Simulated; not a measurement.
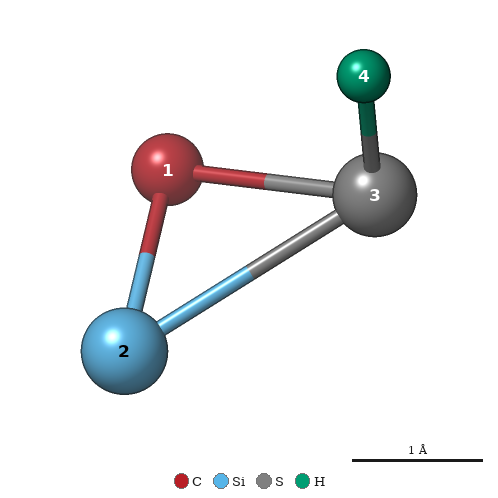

The view is orthographic, and the bar gives the scale. Charge −1, singlet. The computed structure is the end point of a PBE0-D4/def2-TZVPD optimisation. No frequency run is at hand to confirm it as a minimum.

Give an XYZ file in the frame of the picture: x to the right, y up, z towards the viewer, origin at the mean of the atomic positions.

```xyz
4
CHSSi
C   -0.69   0.22  -1.01
Si  -1.03  -1.18   0.01
S    0.90   0.02  -0.01
H    0.82   0.94   1.01
```

Cost: the PBE0-D4/def2-TZVPD run behind this (4 atoms in its input) needed 15 s of wall time on 2 threads of Arm Neoverse V1. The host was shared, and the program was a development build.
